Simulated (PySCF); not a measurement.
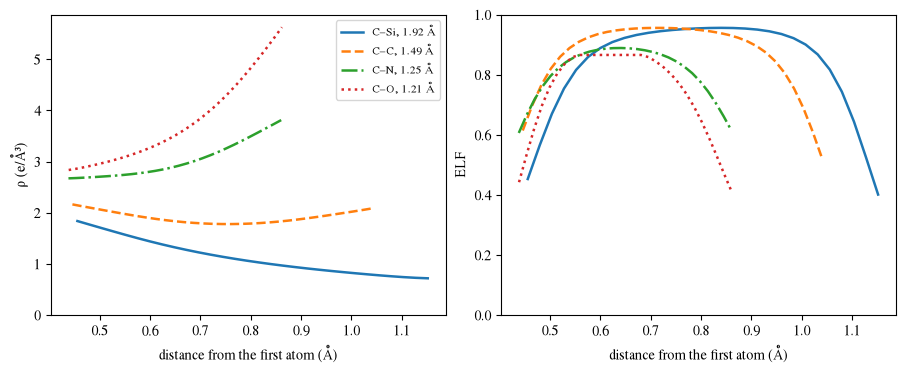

Figure. C₆H₁₃NOSi (SMILES C/N=C\[C@H](C)C(=O)C[SiH3]). Electron density and electron localisation function along straight lines between neighbouring atoms. The curves leave out the atomic cores.

Geometry: GFN2-xTB.

Method: PBE0/pcSseg-1, SCF density, gas phase, non-relativistic (PySCF 2.14.0).

```yaml
atoms:
  - { symbol: C, position_ang: [1.8995, 1.0982, 1.5796] }
  - { symbol: N, position_ang: [1.5905, 1.4734, 0.2365] }
  - { symbol: C, position_ang: [1.0211, 0.7486, -0.6103] }
  - { symbol: C, position_ang: [0.5089, -0.6722, -0.5115] }
  - { symbol: C, position_ang: [1.3413, -1.5515, -1.4506] }
  - { symbol: C, position_ang: [-0.9420, -0.6374, -0.9752] }
  - { symbol: O, position_ang: [-1.2238, -0.4676, -2.1393] }
  - { symbol: C, position_ang: [-1.9706, -0.7360, 0.0932] }
  - { symbol: Si, position_ang: [-2.3678, 1.0249, 0.7449] }
  - { symbol: H, position_ang: [1.6149, 0.0815, 1.8714] }
  - { symbol: H, position_ang: [1.4081, 1.8126, 2.2427] }
  - { symbol: H, position_ang: [2.9764, 1.2185, 1.7098] }
  - { symbol: H, position_ang: [0.8770, 1.1899, -1.5926] }
  - { symbol: H, position_ang: [0.5731, -1.0454, 0.5126] }
  - { symbol: H, position_ang: [1.0351, -2.5921, -1.3596] }
  - { symbol: H, position_ang: [1.1869, -1.2333, -2.4789] }
  - { symbol: H, position_ang: [2.3996, -1.4734, -1.2101] }
  - { symbol: H, position_ang: [-1.6415, -1.3710, 0.9128] }
  - { symbol: H, position_ang: [-2.8857, -1.1477, -0.3316] }
  - { symbol: H, position_ang: [-1.2000, 1.5430, 1.4560] }
  - { symbol: H, position_ang: [-2.7255, 1.8816, -0.3794] }
  - { symbol: H, position_ang: [-3.4859, 0.8746, 1.6787] }
```

Compare the contacts.

C–Si (1.92 Å): ρ at the midpoint is about 0.86 e/Å³; the ELF peaks at about 0.95 between the atoms: a covalent bond.
C–C (1.49 Å): ρ at the midpoint is about 1.8 e/Å³; the ELF peaks at about 0.95 between the atoms, as expected for a shared electron pair.
C–N (1.25 Å): ρ at the midpoint is about 2.8 e/Å³; the ELF peaks at about 0.90 between the atoms: a multiple bond.
C–O (1.21 Å): ρ is about 3.3 e/Å³ halfway; the ELF peaks at about 0.85 between the atoms (a multiple bond).

Cost: the PBE0/pcSseg-1 NMR shielding run behind this (22 atoms in its input) needed 41 s (wall time) on one thread of Intel Xeon 6975P-C, with a peak memory of 1.1 GiB. The host was shared with other jobs, which can slow a run.
